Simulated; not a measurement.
# Pd(100) / 3 layers LiH / Pd(100) under bias

Aim: the current through Pd(100) / 3 layers LiH / Pd(100) against voltage, with the density solved under bias.

Calculated with an electronic-structure code; plane-wave DFT, PBE+D3(BJ), PAW files; relaxation of a short slab with its lowest layers held; PAW set soft_1, in the first sound run; inputs show where later runs differ.

## Step 1: The structure

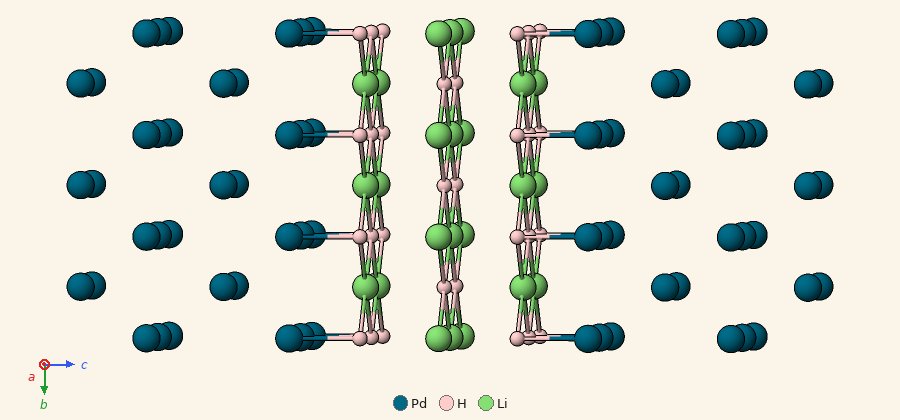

The cell as given, from the side, with the c axis across the page (palladium blue, hydrogen pink, lithium green). 2×3×1 cells are drawn. Some periodic images of atoms are drawn too.

The cell holds 14 atoms: 8 Pd, 3 H and 3 Li. Cell: a = 2.751 Å, b = 2.751 Å, c = 34.806 Å, α = 90.0°, β = 90.0°, γ = 90.0°. It derives from LiH and Pd. Vacuum lies along c.

Coordinates:

```cif
data_structure
_symmetry_space_group_name_H-M 'P 1'
_symmetry_Int_Tables_number 1
_cell_length_a 2.7505
_cell_length_b 2.7505
_cell_length_c 34.8057
_cell_angle_alpha 90.000
_cell_angle_beta 90.000
_cell_angle_gamma 90.000
_cell_volume 263.31
loop_
_atom_site_label
_atom_site_type_symbol
_atom_site_fract_x
_atom_site_fract_y
_atom_site_fract_z
_atom_site_occupancy
Pd1 Pd 0.50000 0.50000 0.17239 1
Pd2 Pd 0.00000 0.00000 0.22826 1
Pd3 Pd 0.50000 0.50000 0.28414 1
Pd4 Pd 0.00000 0.00000 0.34002 1
H5 H 0.00000 0.00000 0.39534 1
Li6 Li 0.50000 0.50000 0.39534 1
H7 H 0.50000 0.50000 0.45690 1
Li8 Li 0.00000 0.00000 0.45690 1
H9 H 0.00000 0.00000 0.51847 1
Li10 Li 0.50000 0.50000 0.51847 1
Pd11 Pd 0.00000 0.00000 0.57379 1
Pd12 Pd 0.50000 0.50000 0.62966 1
Pd13 Pd 0.00000 0.00000 0.68554 1
Pd14 Pd 0.50000 0.50000 0.74142 1
```

## Step 2: Relaxation of a short slab

The distances at the junction aren't known in advance. A short slab of four layers a side finds them cheaply; its lowest layers are held. D3(BJ) dispersion is added in case the barrier binds weakly; it also acts between the metal's atoms, where it tends to overbind.

The input, input.yaml:

```yaml
crystal:
  lattice:
    - [2.7505039575, 0.0, 0.0]
    - [0.0, 2.7505039575, 0.0]
    - [0.0, 0.0, 34.8056998853]
  atoms:
    - { symbol: Pd, position: [0.5, 0.5, 0.1723855581] }
    - { symbol: Pd, position: [0.0, 0.0, 0.2282643368] }
    - { symbol: Pd, position: [0.5, 0.5, 0.2841431154] }
    - { symbol: Pd, position: [0.0, 0.0, 0.3400218941] }
    - { symbol: H, position: [0.0, 0.0, 0.3953361669] }
    - { symbol: Li, position: [0.5, 0.5, 0.3953361669] }
    - { symbol: H, position: [0.5, 0.5, 0.4569036105] }
    - { symbol: Li, position: [0.0, 0.0, 0.4569036105] }
    - { symbol: H, position: [0.0, 0.0, 0.5184710541] }
    - { symbol: Li, position: [0.5, 0.5, 0.5184710541] }
    - { symbol: Pd, position: [0.0, 0.0, 0.5737853269] }
    - { symbol: Pd, position: [0.5, 0.5, 0.6296641055] }
    - { symbol: Pd, position: [0.0, 0.0, 0.6855428842] }
    - { symbol: Pd, position: [0.5, 0.5, 0.7414216628] }
kpoints:
  mp_grid: { grid: [9, 9, 1] }
hamiltonian:
  xc: pbe
  dispersion: d3bj
  pseudopotentials: { kind: paw, paw: { folder: soft_1 } }
scf:
  occupations: { method: fermi_dirac, width: 0.1 }
relax:
  f_tol: 0.03
  max_steps: 80
  constraints: [{ sites: [0, 1] }]
output:
  write_potential: true
  write_density: true
  volumetric_format: npy
```

Run with:

```console
$ dft run input.yaml --threads 4 --pin off --max-ram 15360MiB --backend cpu --events-out ev --progress --plain --runs-dir out
```

Numbers of over 12 decimals in the logs are rounded to 6 here.

The log of the run:

```text
Warning: crystal.symmetry: narrowed to the stabiliser of the relax constraints — unitary ops 16 → 8; lowered at sites 0, 1, 12, 13 (the operations that carried what is held of a site onto what its image site leaves free; the constrained walk keeps no symmetry that its constraints do not admit)
Engine: dft, aarch64-unknown-linux-gnu
Pseudopotentials: kind: paw
Pseudopotential: Pd, paw, valence charge 18, recommended cutoff 420 eV (normal), soft_1/Pd.paw
Pseudopotential: H, paw, valence charge 1, recommended cutoff 420 eV (normal), soft_1/H.paw
Pseudopotential: Li, paw, valence charge 3, recommended cutoff 420 eV (normal), soft_1/Li.paw
Functional definition: PBE
  parameter kappa = 0.804
  parameter beta = 0.066725
  exchange = pbe_x(kappa = kappa, mu = beta*pi^2/3)
  correlation = pbe_c(beta = beta)
Crystal: 14 atoms, lattice volume = 263.315 Å³
Basis set: ecut = 420 eV, 5257 PW (Γ), exchange–correlation on 40×40×480 points (8 copies of the dense FFT grid, shifted against one another)
Bands: 94, of which v1, the nominal top of the filled ones, is band 78 counted from 1 (77 counted from 0)
Symmetry: 8 space group operations
k-points: 15 of 81
Non-local potential: Pd, projectors of the file, l = 0: 2, l = 1: 2, l = 2: 2, l = 3: 1
Non-local potential: H, projectors of the file, l = 0: 2, l = 1: 1
Non-local potential: Li, projectors of the file, l = 0: 3, l = 1: 2, l = 2: 1
PAW form: soft (Blöchl's): semilocal exchange-correlation on the pseudo side does not see the compensation charge
PAW one-centre angular grid: Pd, 590 points (default); XC on 64 Gauss nodes
PAW one-centre angular grid: H, 110 points (default); XC on 64 Gauss nodes
PAW one-centre angular grid: Li, 110 points (default); XC on 96 Gauss nodes
Initial density: superposition of atomic densities (neutral atoms: chi_scale 0, normalization atom)
Initial wavefunctions: pseudopotential atomic-orbital guess
Functional: x = pbe(κ = 0.804, μ = 0.219515), c = pbe(β = 0.066725)
SCF iter   1: F=—  HF=-56475.146748 eV  |F-HF|=—  |Δ(HF+E_count)|=         —  Δρ=1.76e-1  dr2=9.85e2  ethr=3.10e-3  ⟨swp⟩=10.1  Hψ=6529  notcnv=0  defer=2
preconditioner: auto → LDOS  [metal: Δε(μ)=0.034 eV  Ē_g=5.658 eV  σ=0.100 eV  W_gap=0.08  n_scr=70 (ndim 8)  ℏωp=21.2 eV  f_vac=0.350  D(μ)=14.29/eV (n_scr^D=126)  β→1.0]
SCF iter   2: F=—  HF=-56464.578006 eV  |F-HF|=—  |Δ(HF+E_count)|=    1.06e1  Δρ=1.39e-1  dr2=4.92e1  ethr=3.10e-3  ⟨swp⟩=4.0  Hψ=3941  notcnv=0  defer=27
SCF iter   3: F=—  HF=-56451.623133 eV  |F-HF|=—  |Δ(HF+E_count)|=    1.30e1  Δρ=2.07e-2  dr2=1.54e0  ethr=3.10e-3  ⟨swp⟩=3.1  Hψ=3705  notcnv=0  defer=69
SCF iter   4: F=—  HF=-56451.533912 eV  |F-HF|=—  |Δ(HF+E_count)|=   8.92e-2  Δρ=7.20e-3  dr2=7.41e-1  ethr=9.87e-4  ⟨swp⟩=2.1  Hψ=2365  notcnv=0  defer=68
SCF iter   5: F=—  HF=-56451.514533 eV  |F-HF|=—  |Δ(HF+E_count)|=   1.94e-2  Δρ=4.87e-3  dr2=1.68e-1  ethr=4.75e-4  ⟨swp⟩=2.4  Hψ=2003  notcnv=0  defer=68
SCF iter   6: F=—  HF=-56451.505756 eV  |F-HF|=—  |Δ(HF+E_count)|=   8.78e-3  Δρ=1.69e-3  dr2=3.60e-2  ethr=1.08e-4  ⟨swp⟩=1.9  Hψ=1788  notcnv=0  defer=63
SCF iter   7: F=—  HF=-56451.505524 eV  |F-HF|=—  |Δ(HF+E_count)|=   2.33e-4  Δρ=5.28e-4  dr2=9.13e-3  ethr=2.31e-5  ⟨swp⟩=1.9  Hψ=1801  notcnv=0  defer=63
SCF iter   8: F=—  HF=-56451.505173 eV  |F-HF|=—  |Δ(HF+E_count)|=   3.51e-4  Δρ=2.64e-4  dr2=6.65e-4  ethr=5.86e-6  ⟨swp⟩=2.0  Hψ=1714  notcnv=0  defer=63
SCF iter   9: F=—  HF=-56451.505214 eV  |F-HF|=—  |Δ(HF+E_count)|=   4.16e-5  Δρ=1.37e-4  dr2=1.09e-4  ethr=4.26e-7  ⟨swp⟩=2.0  Hψ=1725  notcnv=0  defer=63
SCF iter  10: F=—  HF=-56451.505221 eV  |F-HF|=—  |Δ(HF+E_count)|=   6.47e-6  Δρ=7.75e-5  dr2=3.23e-5  ethr=6.96e-8  ⟨swp⟩=2.0  Hψ=1851  notcnv=0  defer=63
SCF iter  11: F=-56451.505213 eV  HF=-56451.505221 eV  |F-HF|=7.56e-6  |Δ(HF+E_count)|=   3.36e-8  Δρ=3.57e-5  dr2=9.01e-6  ethr=1.44e-8  ⟨swp⟩=11.6  Hψ=11353  notcnv=0
SCF 1 converged in 11 iterations: F = -56451.505213 eV  dr2 = 9.01e-6
  Residual-converged pass: ⟨swp⟩=1.0  Hψ=1470  notcnv=0  max |occ|·‖R‖ = 7.1e-9 eV (tolerance 1.0e-8 eV)  dr2=9.01e-6  dr2_onsite=1.60e-7  max |Δocc| = 2.7e-11
  greatest PAW one-centre occupation: 1.000 electrons in one spin orbital (limit 2), on the Li atom at site 5 (counted from 0), in its partial waves of l = 0
relax step   1: F+E_penalty+E_count = -56451.50521335 eV  Δ(F+E_penalty+E_count) = +0.000e0 eV  max|allowed force component| = 1.068e0 eV/Å  Δτ_max = 0.0000 Å  (11 SCF iters, dr2 threshold 2.25e-5 eV, accepted)
Initial density: handed on by an earlier stage of this run
Initial wavefunctions: those handed on with the density
iter 1 solved again at ethr=1.87e-3 eV; its pass at ethr=3.10e-3 eV (dr2=2.92e0 eV) is discarded
SCF iter   1: F=—  HF=-56451.819857 eV  |F-HF|=—  |Δ(HF+E_count)|=         —  Δρ=1.61e-2  dr2=2.73e0  ethr=1.87e-3  ⟨swp⟩=1.0  Hψ=5362  notcnv=0  defer=61
preconditioner: auto → LDOS  [metal: Δε(μ)=0.019 eV  Ē_g=6.991 eV  σ=0.100 eV  W_gap=0.05  n_scr=70 (ndim 8)  ℏωp=21.2 eV  f_vac=0.346  D(μ)=14.54/eV (n_scr^D=134)  β→1.0]
SCF iter   2: F=—  HF=-56451.779209 eV  |F-HF|=—  |Δ(HF+E_count)|=   4.06e-2  Δρ=8.13e-3  dr2=2.64e-1  ethr=1.75e-3  ⟨swp⟩=2.1  Hψ=2104  notcnv=0  defer=61
SCF iter   3: F=—  HF=-56451.726951 eV  |F-HF|=—  |Δ(HF+E_count)|=   5.23e-2  Δρ=3.62e-3  dr2=1.46e-1  ethr=1.69e-4  ⟨swp⟩=2.1  Hψ=2856  notcnv=0  defer=70
SCF iter   4: F=—  HF=-56451.710392 eV  |F-HF|=—  |Δ(HF+E_count)|=   1.66e-2  Δρ=1.50e-3  dr2=2.19e-2  ethr=9.34e-5  ⟨swp⟩=2.0  Hψ=1929  notcnv=0  defer=70
SCF iter   5: F=—  HF=-56451.708790 eV  |F-HF|=—  |Δ(HF+E_count)|=   1.60e-3  Δρ=5.66e-4  dr2=3.61e-3  ethr=1.40e-5  ⟨swp⟩=1.9  Hψ=1466  notcnv=0  defer=70
SCF iter   6: F=—  HF=-56451.708563 eV  |F-HF|=—  |Δ(HF+E_count)|=   2.27e-4  Δρ=2.80e-4  dr2=6.46e-4  ethr=2.32e-6  ⟨swp⟩=2.0  Hψ=1946  notcnv=0  defer=70
SCF iter   7: F=—  HF=-56451.708551 eV  |F-HF|=—  |Δ(HF+E_count)|=   1.14e-5  Δρ=1.27e-4  dr2=1.87e-4  ethr=4.14e-7  ⟨swp⟩=1.6  Hψ=1456  notcnv=0  defer=70
SCF iter   8: F=-56451.708537 eV  HF=-56451.708551 eV  |F-HF|=1.40e-5  |Δ(HF+E_count)|=   5.46e-8  Δρ=3.62e-5  dr2=1.62e-5  ethr=4.57e-8  ⟨swp⟩=11.3  Hψ=12587  notcnv=0
SCF 2 converged in 8 iterations: F = -56451.708537 eV  dr2 = 1.62e-5
  greatest PAW one-centre occupation: 1.000 electrons in one spin orbital (limit 2), on the Li atom at site 9 (counted from 0), in its partial waves of l = 0
relax step   2: F+E_penalty+E_count = -56451.70853706 eV  Δ(F+E_penalty+E_count) = -2.033e-1 eV  max|allowed force component| = 2.189e-1 eV/Å  Δτ_max = 0.1930 Å  (8 SCF iters, dr2 threshold 7.12e-5 eV, accepted)
[...]
SCF iter   5: F=—  HF=-56451.753417 eV  |F-HF|=—  |Δ(HF+E_count)|=   9.14e-4  Δρ=5.60e-4  dr2=4.29e-3  ethr=4.31e-6  ⟨swp⟩=2.7  Hψ=2008  notcnv=0  defer=68
SCF iter   6: F=—  HF=-56451.753347 eV  |F-HF|=—  |Δ(HF+E_count)|=   7.06e-5  Δρ=3.05e-4  dr2=7.85e-4  ethr=2.75e-6  ⟨swp⟩=1.5  Hψ=1411  notcnv=0  defer=68
SCF iter   7: F=—  HF=-56451.753394 eV  |F-HF|=—  |Δ(HF+E_count)|=   4.77e-5  Δρ=1.22e-4  dr2=1.01e-4  ethr=5.03e-7  ⟨swp⟩=2.0  Hψ=1645  notcnv=0  defer=68
SCF iter   8: F=—  HF=-56451.753400 eV  |F-HF|=—  |Δ(HF+E_count)|=   5.44e-6  Δρ=4.84e-5  dr2=2.64e-5  ethr=6.45e-8  ⟨swp⟩=2.0  Hψ=1799  notcnv=0  defer=68
SCF iter   9: F=—  HF=-56451.753399 eV  |F-HF|=—  |Δ(HF+E_count)|=   5.28e-7  Δρ=2.93e-5  dr2=5.21e-6  ethr=1.69e-8  ⟨swp⟩=2.0  Hψ=1735  notcnv=0  defer=68
SCF iter  10: F=-56451.753399 eV  HF=-56451.753399 eV  |F-HF|=7.34e-7  |Δ(HF+E_count)|=   4.18e-8  Δρ=1.33e-5  dr2=9.63e-7  ethr=1.92e-9  ⟨swp⟩=11.5  Hψ=10943  notcnv=0
SCF 3 converged in 10 iterations: F = -56451.753399 eV  dr2 = 9.63e-7
relax step   3: F+E_penalty+E_count = -56451.75339867 eV  Δ(F+E_penalty+E_count) = -4.486e-2 eV  max|allowed force component| = 2.110e-1 eV/Å  Δτ_max = 0.1945 Å  (10 SCF iters, dr2 threshold 3.00e-6 eV, accepted)
[...]
relax step   4: F+E_penalty+E_count = -56451.78815484 eV  Δ(F+E_penalty+E_count) = -3.476e-2 eV  max|allowed force component| = 6.816e-2 eV/Å  Δτ_max = 0.1930 Å  (10 SCF iters, dr2 threshold 2.78e-6 eV, accepted)
[...]
relax step   5: F+E_penalty+E_count = -56451.80255880 eV  Δ(F+E_penalty+E_count) = -1.440e-2 eV  max|allowed force component| = 5.415e-2 eV/Å  Δτ_max = 0.1951 Å  (13 SCF iters, accepted)
[...]
relax step   6: F+E_penalty+E_count = -56451.80255775 eV  Δ(F+E_penalty+E_count) = +1.057e-6 eV  max|allowed force component| = 6.023e-2 eV/Å  Δτ_max = 0.0540 Å  (11 SCF iters, rejected (line search))
SCF iter   1: F=—  HF=-56451.810329 eV  |F-HF|=—  |Δ(HF+E_count)|=         —  Δρ=3.20e-3  dr2=6.92e-2  ethr=1.43e-3  ⟨swp⟩=3.5  Hψ=2515  notcnv=0  defer=67
preconditioner: auto → LDOS  [metal: Δε(μ)=0.004 eV  Ē_g=7.145 eV  σ=0.100 eV  W_gap=0.01  n_scr=70 (ndim 8)  ℏωp=21.2 eV  f_vac=0.364  D(μ)=15.47/eV (n_scr^D=156)  β→1.0]
SCF iter   2: F=—  HF=-56451.808292 eV  |F-HF|=—  |Δ(HF+E_count)|=   2.04e-3  Δρ=2.01e-3  dr2=3.69e-2  ethr=4.44e-5  ⟨swp⟩=2.0  Hψ=2366  notcnv=0  defer=68
SCF iter   3: F=—  HF=-56451.804011 eV  |F-HF|=—  |Δ(HF+E_count)|=   4.28e-3  Δρ=6.73e-4  dr2=3.99e-3  ethr=2.36e-5  ⟨swp⟩=2.1  Hψ=2390  notcnv=0  defer=68
SCF iter   4: F=—  HF=-56451.803506 eV  |F-HF|=—  |Δ(HF+E_count)|=   5.06e-4  Δρ=3.20e-4  dr2=5.06e-4  ethr=2.55e-6  ⟨swp⟩=2.5  Hψ=2064  notcnv=0  defer=68
SCF iter   5: F=—  HF=-56451.803474 eV  |F-HF|=—  |Δ(HF+E_count)|=   3.20e-5  Δρ=1.45e-4  dr2=2.71e-4  ethr=3.24e-7  ⟨swp⟩=2.0  Hψ=1769  notcnv=0  defer=68
SCF iter   6: F=—  HF=-56451.803472 eV  |F-HF|=—  |Δ(HF+E_count)|=   2.07e-6  Δρ=9.88e-5  dr2=5.07e-5  ethr=1.74e-7  ⟨swp⟩=1.1  Hψ=1344  notcnv=0  defer=68
SCF iter   7: F=—  HF=-56451.803451 eV  |F-HF|=—  |Δ(HF+E_count)|=   2.04e-5  Δρ=2.44e-5  dr2=5.52e-6  ethr=3.25e-8  ⟨swp⟩=2.0  Hψ=1920  notcnv=0  defer=68
SCF iter   8: F=—  HF=-56451.803451 eV  |F-HF|=—  |Δ(HF+E_count)|=   3.41e-7  Δρ=1.55e-5  dr2=2.06e-6  ethr=3.54e-9  ⟨swp⟩=1.5  Hψ=1489  notcnv=0  defer=68
SCF iter   9: F=—  HF=-56451.803452 eV  |F-HF|=—  |Δ(HF+E_count)|=   3.42e-7  Δρ=5.07e-6  dr2=3.22e-7  ethr=1.32e-9  ⟨swp⟩=1.7  Hψ=1517  notcnv=0  defer=68
SCF iter  10: F=-56451.803452 eV  HF=-56451.803452 eV  |F-HF|=1.66e-8  |Δ(HF+E_count)|=   1.89e-9  Δρ=2.50e-6  dr2=4.87e-8  ethr=6.41e-11  ⟨swp⟩=10.1  Hψ=9629  notcnv=0
SCF 7 converged in 10 iterations: F = -56451.803452 eV  dr2 = 4.87e-8
relax step   7: F+E_penalty+E_count = -56451.80345176 eV  Δ(F+E_penalty+E_count) = -8.930e-4 eV  max|allowed force component| = 1.706e-2 eV/Å  Δτ_max = 0.0270 Å  (10 SCF iters, accepted)
NSCF: frozen V_eff on 15 k-points
the band table was solved once a step of the walk had ended and its energy, with any forces and stress, was formed, with the checks that follow a solve (7254 applications of the Hamiltonian). They found nothing against the state; the energy, forces and stress were not computed again (output.eigenvalues in the input reference)
WARN: The output density's exchange-correlation potential varies sharply where the density is thin. Do not read a vacuum level from v_tot or v_xc, or from such a field of the output density. On a cell that repeats whose density bears no net charge and no dipole along the vacuum's axis use v_es (v_loc + v_h of the components); under efield.dipole_correction with no amplitude use v_es + v_field, which holds any externa [...]
SCF converged after 10 iterations
Free energy (F): -56451.803452 eV
Harris-Foulkes:  -56451.803452 eV  (|F-HF|=1.66e-8)
Internal energy: -56451.318091 eV  (E = F + TS)
E sigma→0 (E₀):  -56451.560771 eV
Entropy (-TS):   -0.485361 eV (-34.669 meV/atom)
Fermi energy:    7.342139 eV
--- Per-component energies (eV) ---
  E_band       = -3087.847432
  E_kinetic    = 3685.864891
  E_local      = -221651.774273  (includes V_loc(G=0)·N_el)
  E_nonlocal   = 2910.075135
  E_hartree    = 108455.692313
  E_xc         = -1163.161491
  E_vxc        = -1472.414946  (∫ρ·V_xc dr)
  E_paw        = -30562.865487  (= ΣΔE_a)
  E_vpaw       = -3471.033026  (= ΣTr[D̂ρ^β])
  E_aug_tail   = -0.000120  (compensation charges beyond the density's cutoff)
  E_ewald      = 81880.487078
  E_disp       = -5.636136  (pairwise vdW)
  E_smearing   = -0.485361  (= −TS)
  E_closure    = -0.000000  (closes the sum)
  Σ components = -56451.803452   (vs F -56451.803452, Δ=0.00e0)
--- Forces (eV/Å), atoms counted from 1 ---
  atom   1  Pd     0.00000000     0.00000000    -0.02156789
  atom   2  Pd    -0.00000000     0.00000000     0.01939847
  atom   3  Pd     0.00000000     0.00000000    -0.00508473
  atom   4  Pd     0.00000000     0.00000000     0.01705687
  atom   5  H     -0.00000000     0.00000000     0.00154235
  atom   6  Li    -0.00000000     0.00000000     0.00480197
  atom   7  H      0.00000000     0.00000000    -0.00179184
  atom   8  Li    -0.00000000     0.00000000    -0.00167174
  atom   9  H      0.00000000     0.00000000    -0.00293521
  atom  10  Li    -0.00000000     0.00000000    -0.00810233
  atom  11  Pd     0.00000000     0.00000000    -0.00838321
  atom  12  Pd    -0.00000000     0.00000000     0.00499875
  atom  13  Pd     0.00000000     0.00000000     0.00070851
  atom  14  Pd    -0.00000000     0.00000000     0.00094086
  max |Σ_I F_I| component: 8.92e-5 eV/Å
--- Band table (eV; the first three rows and the last of 15) ---
  k-point 0: bands = [... 74 lower, 6.6279, 6.9612, 6.9631, 7.1223, 7.3088, 7.3097, 7.3592, 7.3592, ... 12 higher]
  k-point 1: bands = [... 74 lower, 6.6857, 6.7341, 6.8003, 6.8035, 7.1960, 7.1963, 7.4102, 7.4188, ... 12 higher]
  k-point 2: bands = [... 74 lower, 6.5843, 6.6299, 6.6315, 6.7775, 7.1445, 7.1449, 7.3911, 7.3918, ... 12 higher]
  k-point 14: bands = [... 74 lower, 7.7960, 7.7992, 7.8336, 7.8538, 9.1989, 9.7452, 10.2986, 10.7006, ... 12 higher]
--- Relaxed structure (7 steps of the walk, 6 accepted, 0 SCFs on fresh bases) ---
  F+E_penalty+E_count = -56451.80345176 eV   max|allowed force component| = 1.706e-2 eV/Å
  atoms:
    - { symbol: Pd, position: [0.500000, 0.500000, 0.172386] }
    - { symbol: Pd, position: [0.0, 0.0, 0.228264] }
    - { symbol: Pd, position: [0.500000, 0.500000, 0.284658] }
    - { symbol: Pd, position: [0, 0.0, 0.342184] }
    - { symbol: H, position: [0, 0.0, 0.391464] }
    - { symbol: Li, position: [0.500000, 0.500000, 0.390907] }
    - { symbol: H, position: [0.500000, 0.500000, 0.447485] }
    - { symbol: Li, position: [0, 0.0, 0.447478] }
    - { symbol: H, position: [0, 0.0, 0.503439] }
    - { symbol: Li, position: [0.500000, 0.500000, 0.504026] }
    - { symbol: Pd, position: [0, 0.0, 0.552692] }
    - { symbol: Pd, position: [0.500000, 0.500000, 0.610224] }
    - { symbol: Pd, position: [0, 0.0, 0.666617] }
    - { symbol: Pd, position: [0.500000, 0.500000, 0.722609] }
```

It took 87 s on 4 threads of Arm Neoverse V1, shared host; peak memory 0.93 GiB.

[end of part 1 of 2]

[Logs are printed without paths, hosts, clocks, repeated set-up lines and the standing remarks that a program may print on its own settings, such as how far it seeks lower states.]

[Hosts, paths, dates, database ids (printed as entryN), source tags and the programs' standing remarks are cut or masked in the printed files.]
